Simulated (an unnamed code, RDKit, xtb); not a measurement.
# C4H10S2Si: ranking a sample of isomers, part 2 of 2

A sample of isomers of C4H10S2Si is drawn. Aim: find which of them has the lowest free energy at 298.15 K, then its properties. The sample is small against all isomers, and the most stable one of this formula need not be in it.

xtb, the unnamed code and PySCF; isolated molecules.

### 9 Last filter: a higher level

Single points at CCSD(T)/def2-SVP + MP2/def2-TZVPP - MP2/def2-SVP on the refined geometries decide the order.

c760a, CCSD(T)/def2-SVP:

File input.yaml:

```yaml
crystal:
  periodic: [false, false, false]
  atoms:
    - symbol: C
      position_ang: [2.044489, -0.770869, -0.817641]
    - symbol: C
      position_ang: [-0.978078, -1.204121, -0.477066]
    - symbol: C
      position_ang: [0.789428, 1.862190, 2.175006]
    - symbol: C
      position_ang: [0.355501, 0.673508, 3.007175]
    - symbol: S
      position_ang: [0.161777, 1.738412, 0.459432]
    - symbol: S
      position_ang: [0.956313, -0.898657, 2.286202]
    - symbol: Si
      position_ang: [0.544445, -0.376681, 0.229340]
    - symbol: H
      position_ang: [1.876027, -0.468318, -1.863227]
    - symbol: H
      position_ang: [2.251066, -1.853236, -0.804498]
    - symbol: H
      position_ang: [2.930648, -0.243247, -0.436944]
    - symbol: H
      position_ang: [-1.197069, -0.814547, -1.484364]
    - symbol: H
      position_ang: [-1.851276, -1.018718, 0.164613]
    - symbol: H
      position_ang: [-0.824325, -2.291776, -0.557820]
    - symbol: H
      position_ang: [1.886469, 1.948558, 2.162225]
    - symbol: H
      position_ang: [0.372977, 2.796177, 2.584084]
    - symbol: H
      position_ang: [-0.740652, 0.642861, 3.100121]
    - symbol: H
      position_ang: [0.787641, 0.728408, 4.018781]
basis:
  gaussian:
    orbitals: def2-SVP
correlation:
  method: ccsd_t
  frozen_orbitals: {H: 0, Si: 5, C: 1, S: 5}
```

The run is started by

```console
$ dft run input.yaml --threads 4 --pin off --max-ram 7830MiB --events-out events.jsonl --progress --plain --runs-dir runs
```

The program printed (excerpt; [...] marks lines left out):

```text
Warning: RAYON_NUM_THREADS=4 ignored (pool sized by the plan → 4); use --threads N
Functional definition: HF
  name "HF"
[...]
1593 factors; integrals over basis functions are off by at most 1.3e-3 eV
[...]
mean field -33766.98498951 eV, -1240.9138102800 hartree, gradient 1.4e-6 eV, S^2 0.000000; 0 other end points of the search recorded, 0 dependent functions left out
19 core orbitals not correlated: weight in the atoms' cores, before any rotation towards them, 1.000 or more for the frozen orbitals, at most 0.000 for the correlated occupied ones
reference -33766.98498951 eV, -1240.9138102800 hartree; 21, 21 occupied and 120, 120 virtual orbitals, 1593 factors
second order -25.14585775 eV of doubles, -0.00000000 eV of singles
cycle   1  -26.59877052 eV  change    -1.5e0 eV  update   1.1e-1
[...]
cycle   8  -27.40968359 eV  change   -1.5e-5 eV  update   4.1e-5
perturbative correction -0.91778197 eV, -0.0337278653 hartree
Total energy: -33795.31245507 eV, -1241.9548254383 hartree
```

Run time: 38 s. Hardware: 4 threads of Arm Neoverse V1, shared host; peak memory 1.5 GiB.

### 10 c760a at MP2/def2-TZVPP

File input.yaml:

```yaml
crystal:
  periodic: [false, false, false]
  atoms:
    - {symbol: C, position_ang: [2.044489, -0.770869, -0.817641]}
    - {symbol: C, position_ang: [-0.978078, -1.204121, -0.477066]}
    - {symbol: C, position_ang: [0.789428, 1.862190, 2.175006]}
    - {symbol: C, position_ang: [0.355501, 0.673508, 3.007175]}
    - {symbol: S, position_ang: [0.161777, 1.738412, 0.459432]}
    - {symbol: S, position_ang: [0.956313, -0.898657, 2.286202]}
    - {symbol: Si, position_ang: [0.544445, -0.376681, 0.229340]}
    - {symbol: H, position_ang: [1.876027, -0.468318, -1.863227]}
    - {symbol: H, position_ang: [2.251066, -1.853236, -0.804498]}
    - {symbol: H, position_ang: [2.930648, -0.243247, -0.436944]}
    - {symbol: H, position_ang: [-1.197069, -0.814547, -1.484364]}
    - {symbol: H, position_ang: [-1.851276, -1.018718, 0.164613]}
    - {symbol: H, position_ang: [-0.824325, -2.291776, -0.557820]}
    - {symbol: H, position_ang: [1.886469, 1.948558, 2.162225]}
    - {symbol: H, position_ang: [0.372977, 2.796177, 2.584084]}
    - {symbol: H, position_ang: [-0.740652, 0.642861, 3.100121]}
    - {symbol: H, position_ang: [0.787641, 0.728408, 4.018781]}
basis:
  gaussian:
    orbitals: def2-TZVPP
magnetization:
  spin_polarized: false
correlation:
  method: mp2
  frozen_orbitals: {H: 0, Si: 5, C: 1, S: 5}
```

The run is started by

```console
$ dft run input.yaml --threads 4 --pin off --max-ram 7830MiB --events-out events.jsonl --progress --plain --runs-dir runs
```

The program printed:

```text
Warning: RAYON_NUM_THREADS=4 ignored (pool sized by the plan → 4); use --threads N
Functional definition: HF
  name "HF"
  exchange = exact_x
  correlation = 0
2243 factors; integrals over basis functions are off by at most 1.2e-3 eV
mean field evaluation 1: about -33777.2038 eV, gradient 3.9e1 eV
mean field evaluation 2: about -33777.6451 eV, gradient 3.9e1 eV
mean field evaluation 4: about -33782.0229 eV, gradient 4.3e0 eV
mean field evaluation 8: about -33782.1047 eV, gradient 3.6e-1 eV
mean field -33782.10539491 eV, -1241.4694749295 hartree, gradient 5.5e-6 eV, S^2 0.000000; 0 other end points of the search recorded, 0 dependent functions left out
19 core orbitals not correlated: weight in the atoms' cores, before any rotation towards them, 1.000 or more for the frozen orbitals, at most 0.000 for the correlated occupied ones
reference -33782.10539491 eV, -1241.4694749295 hartree; 21, 21 occupied and 350, 350 virtual orbitals, 2243 factors
second order -31.73590397 eV of doubles, -0.00000000 eV of singles
Total energy: -33813.84129888 eV, -1242.6357478889 hartree
```

Run time: 13 s. Hardware: 4 threads of Arm Neoverse V1, shared host; peak memory 1.6 GiB.

### 11 c543b at CCSD(T)/def2-SVP

File input.yaml:

```yaml
crystal:
  periodic: [false, false, false]
  atoms:
    - {symbol: C, position_ang: [-1.409494, -0.187237, -2.788973]}
    - {symbol: C, position_ang: [-1.422005, -1.528418, -2.065935]}
    - {symbol: C, position_ang: [-1.588937, 0.921731, 1.608364]}
    - {symbol: C, position_ang: [-0.345362, 1.260277, 0.813959]}
    - {symbol: S, position_ang: [-2.708171, -0.182289, 0.669461]}
    - {symbol: S, position_ang: [0.582780, -0.251530, 0.354740]}
    - {symbol: Si, position_ang: [-1.155823, -1.394313, -0.212366]}
    - {symbol: H, position_ang: [-1.562981, -0.305587, -3.872563]}
    - {symbol: H, position_ang: [-2.201480, 0.474130, -2.405052]}
    - {symbol: H, position_ang: [-0.447303, 0.327989, -2.639883]}
    - {symbol: H, position_ang: [-2.377481, -2.061221, -2.223208]}
    - {symbol: H, position_ang: [-0.636964, -2.200771, -2.455750]}
    - {symbol: H, position_ang: [-1.046968, -2.760525, 0.380517]}
    - {symbol: H, position_ang: [-1.324060, 0.445064, 2.564008]}
    - {symbol: H, position_ang: [-2.171757, 1.831431, 1.822556]}
    - {symbol: H, position_ang: [-0.602392, 1.826883, -0.093696]}
    - {symbol: H, position_ang: [0.347585, 1.867037, 1.417790]}
basis:
  gaussian:
    orbitals: def2-SVP
total_charge: 0
correlation:
  method: ccsd_t
  frozen_orbitals: {H: 0, Si: 5, C: 1, S: 5}
```

The run is started by

```console
$ dft run input.yaml --threads 4 --pin off --max-ram 7830MiB --events-out events.jsonl --progress --plain --runs-dir runs
```

The program printed (excerpt; [...] marks lines left out):

```text
Warning: RAYON_NUM_THREADS=4 ignored (pool sized by the plan → 4); use --threads N
Functional definition: HF
  name "HF"
[...]
1593 factors; integrals over basis functions are off by at most 1.5e-3 eV
[...]
mean field -33766.50554677 eV, -1240.8961910842 hartree, gradient 2.1e-6 eV, S^2 0.000000; 0 other end points of the search recorded, 0 dependent functions left out
19 core orbitals not correlated: weight in the atoms' cores, before any rotation towards them, 1.000 or more for the frozen orbitals, at most 0.000 for the correlated occupied ones
reference -33766.50554677 eV, -1240.8961910842 hartree; 21, 21 occupied and 120, 120 virtual orbitals, 1593 factors
second order -25.15855063 eV of doubles, -0.00000000 eV of singles
cycle   1  -26.62620231 eV  change    -1.5e0 eV  update   1.1e-1
[...]
cycle   8  -27.45851882 eV  change   -6.3e-6 eV  update   4.4e-5
perturbative correction -0.92323432 eV, -0.0339282355 hartree
Total energy: -33794.88729990 eV, -1241.9392012741 hartree
```

It took 38 s on 4 threads of Arm Neoverse V1, shared host; peak memory 1.5 GiB.

### 12 Free energies and the winner

Energies in kcal/mol from c760a; G adds the thermal terms to the CCSD(T)/def2-SVP + MP2/def2-TZVPP - MP2/def2-SVP energy. The columns left of the relaxed level are at the tight-binding geometries.

```csv
label,SMILES,spin,GFN2-xTB,HF/STO-3G,r2SCAN-D4/def2-SVP,PBE0-D3(BJ)/def2-SVP,HF/def2-SVP,MP2/def2-SVP,CCSD(T)/def2-SVP + MP2/def2-TZVPP - MP2/def2-SVP,G,share at equilibrium,T1
c760a,C[Si]1(C)SCCS1,singlet,0.0,0.0,0.0,0.0,0.0,0.0,0.0,0.0,100.0 %,0.010
c543b,CC[SiH]1SCCS1,singlet,-5.3,12.0,12.4,11.4,11.1,10.8,13.0,13.4,< 0.1 %,0.010
c223b,CS[Si@@H]1CCCS1,singlet,-5.0,13.3,15.1,13.9,13.3,13.9,15.2,15.3,< 0.1 %,0.010
```

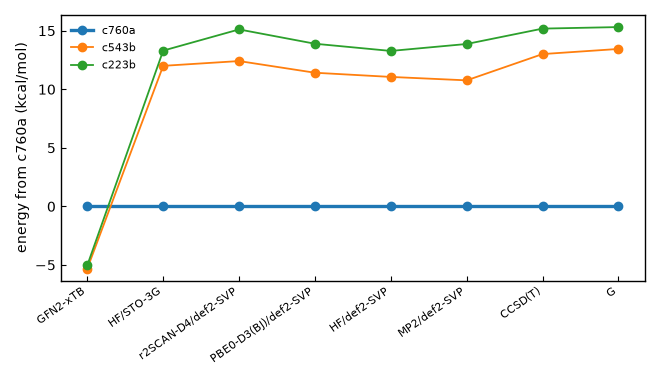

The finalists at each level, measured from c760a.

Lowest found: c760a, `C[Si]1(C)SCCS1`, a singlet. Some bond lengths: C3–C4 1.515 Å, C3–S5 1.831 Å, C4–S6 1.831 Å, C1–Si7 1.871 Å, C2–Si7 1.871 Å, S5–Si7 2.162 Å, S6–Si7 2.162 Å, C1–H8 1.101 Å, C1–H9 1.102 Å, C1–H10 1.099 Å, C2–H11 1.102 Å, C2–H12 1.099 Å, C2–H13 1.101 Å, C3–H14 1.101 Å, C3–H15 1.101 Å, C4–H16 1.101 Å. Some angles: C3–C4–S6 111.3°, C4–C3–S5 111.3°, C3–S5–Si7 96.0°, C4–S6–Si7 96.0°, C1–Si7–C2 110.4°, C1–Si7–S5 114.1°, C1–Si7–S6 109.2°, C2–Si7–S5 109.2°, C2–Si7–S6 114.0°, S5–Si7–S6 99.7°.

```xyz
17

C     2.0445   -0.7709   -0.8176
C    -0.9781   -1.2041   -0.4771
C     0.7894    1.8622    2.1750
C     0.3555    0.6735    3.0072
S     0.1618    1.7384    0.4594
S     0.9563   -0.8987    2.2862
Si    0.5444   -0.3767    0.2293
H     1.8760   -0.4683   -1.8632
H     2.2511   -1.8532   -0.8045
H     2.9306   -0.2432   -0.4369
H    -1.1971   -0.8145   -1.4844
H    -1.8513   -1.0187    0.1646
H    -0.8243   -2.2918   -0.5578
H     1.8865    1.9486    2.1622
H     0.3730    2.7962    2.5841
H    -0.7407    0.6429    3.1001
H     0.7876    0.7284    4.0188
```

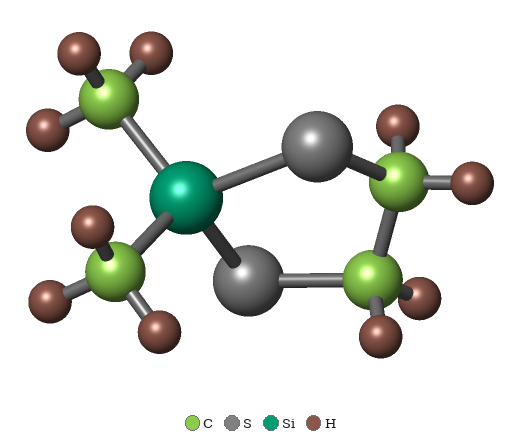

The lowest structure found, seen from a chosen angle (carbon green, sulfur grey, silicon teal, hydrogen brown).

### 13 Summary of results

The summary covers parts 1 to 2.

| quantity | value |
| --- | --- |
| lowest structure found | C[Si]1(C)SCCS1, singlet |
| next finalist | CC[SiH]1SCCS1, singlet, 13.4 kcal/mol higher in G |
| share at equilibrium, among the finalists | 100.0 % |
| funnel | 39 starts, 38 minima at GFN2-xTB, 9 screening runs, 3 relaxed, 3 ranked |

In words: `C[Si]1(C)SCCS1` comes out lowest. The margin of 13.4 kcal/mol over the next finalist is beyond the usual error of the last level; it says nothing of structures that weren't ranked. HF/STO-3G, r2SCAN-D4/def2-SVP, PBE0-D3(BJ)/def2-SVP, HF/def2-SVP and MP2/def2-SVP already put its bonding pattern lowest among the structures in one piece; GFN2-xTB favours the singlet CC[C@@H]1CS[SiH2]S1 (c485c, not a finalist). 4 minima inside the window were never screened. The search is not exhaustive (a finite list of starts, one conformer a finalist), so a lower isomer can't be ruled out. Only 12 drawn patterns were tried, so whole families of isomers are missing, and the result ranks this sample alone.
